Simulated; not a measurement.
# LiMg2: one candidate structure

Where does LiMg2 go from the start given, ThSi2 type (I4_1/amd, No. 141)?

Computed with an electronic-structure code (DFT PBE, scalar-relativistic, plane waves, PAW, unless a step's input says otherwise).

## (1) Starting point

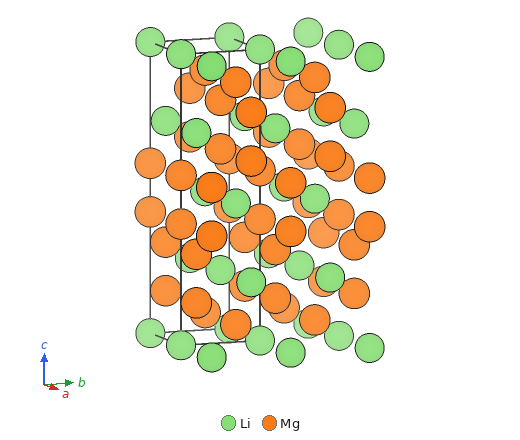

The starting structure, seen slightly off an axis (lithium green, magnesium orange). 2×2×1 cells are drawn. Atoms on the faces are drawn again on the opposite ones. The cell drawn here is the conventional one.

Coordinates:

```cif
data_structure
_symmetry_space_group_name_H-M 'P 1'
_symmetry_Int_Tables_number 1
_cell_length_a 7.7861
_cell_length_b 7.7861
_cell_length_c 7.7861
_cell_angle_alpha 149.098
_cell_angle_beta 149.098
_cell_angle_gamma 44.267
_cell_volume 124.13
loop_
_atom_site_label
_atom_site_type_symbol
_atom_site_fract_x
_atom_site_fract_y
_atom_site_fract_z
_atom_site_occupancy
Li1 Li 0.00000 0.00000 0.00000 1
Li2 Li 0.75000 0.25000 0.50000 1
Mg1 Mg 0.41650 0.41650 0.00000 1
Mg2 Mg 0.16650 0.66650 0.50000 1
Mg3 Mg 0.33350 0.83350 0.50000 1
Mg4 Mg 0.58350 0.58350 0.00000 1
```

## (2) Quick check of gap, pressure and forces

File input.yaml:

```yaml
crystal:
  lattice:
    - [-2.0743208478, 2.0743208478, 7.212362308]
    - [2.0743208478, -2.0743208478, 7.212362308]
    - [2.0743208478, 2.0743208478, -7.212362308]
  atoms:
    - { symbol: Li, position: [0.0, 0.0, 0.0] }
    - { symbol: Li, position: [0.75, 0.25, 0.5] }
    - { symbol: Mg, position: [0.4165, 0.4165, 0.0] }
    - { symbol: Mg, position: [0.1665, 0.6665, 0.5] }
    - { symbol: Mg, position: [0.3335, 0.8335, 0.5] }
    - { symbol: Mg, position: [0.5835, 0.5835, 0.0] }
basis:
  ecutwfc: 420
kpoints:
  mp_grid: { grid: [6, 6, 6] }
hamiltonian:
  xc: pbe
scf:
  occupations: { method: gaussian, width: 0.1 }
  lower_state_search: "off"
output:
  forces: true
  stress: true
  eigenvalues: true
```

Started as:

```sh
> dft run input.yaml --threads 1 --pin off --max-ram 2560MiB --backend cpu --events-out ev --progress --plain --runs-dir out
```

Standard output, shortened:

```text
Warning: RAYON_NUM_THREADS=1 ignored (pool sized by the plan → 1); use --threads N
[...]
Pseudopotentials: kind: paw
Pseudopotential: Li, paw, valence charge 3, recommended cutoff 420 eV (normal), Li.paw
Pseudopotential: Mg, paw, valence charge 10, recommended cutoff 420 eV (normal), Mg.paw
Functional definition: PBE
[...]
Crystal: 6 atoms, lattice volume = 124.134 Å³
Basis set: ecut = 420 eV, 2413 PW (Γ), FFT grids on a1+a3, a2+a3, a3, exchange–correlation on 60×60×108 points (8 copies of the dense FFT grid, shifted against one another)
Bands: 29, of which v1, the nominal top of the filled ones, is band 23 counted from 1 (22 counted from 0)
Symmetry: 16 space group operations
[...]
SCF converged after 6 iterations
Free energy (F): -8100.407268 eV
[...]
E sigma→0 (E₀):  -8100.403923 eV
Entropy (-TS):   -0.006690 eV (-1.115 meV/atom)
Fermi energy:    4.619786 eV
[...]
--- Forces (eV/Å), atoms counted from 1 ---
  atom   1  Li     0.00000000    -0.00000000     0.00000000
  atom   2  Li     0.00000000     0.00000000     0.00000000
  atom   3  Mg     0.00000000     0.00000000     0.08837070
  atom   4  Mg     0.00000000     0.00000000     0.08837070
  atom   5  Mg     0.00000000     0.00000000    -0.08837070
  atom   6  Mg     0.00000000     0.00000000    -0.08837070
[...]
--- Stress (GPa, compression-positive) ---
        7.804866       0.000000       0.000000
        0.000000       7.804866      -0.000000
        0.000000       0.000000      19.995315
  P = ⅓ Tr σ = 11.8683 GPa (118.683 kbar)
--- Band table (eV; the first three rows and the last of 30) ---
[...]
```

It took 5 s on 1 thread of Arm Neoverse V2, shared host; peak memory 0.37 GiB.

The probe gives pressure 11.9 GPa, largest force 0.09 eV/Å, gap on this mesh none (metal). With stress or forces this large, a rough relaxation on a coarse mesh goes ahead of the careful one.

(Continued in part 2 of 3.)
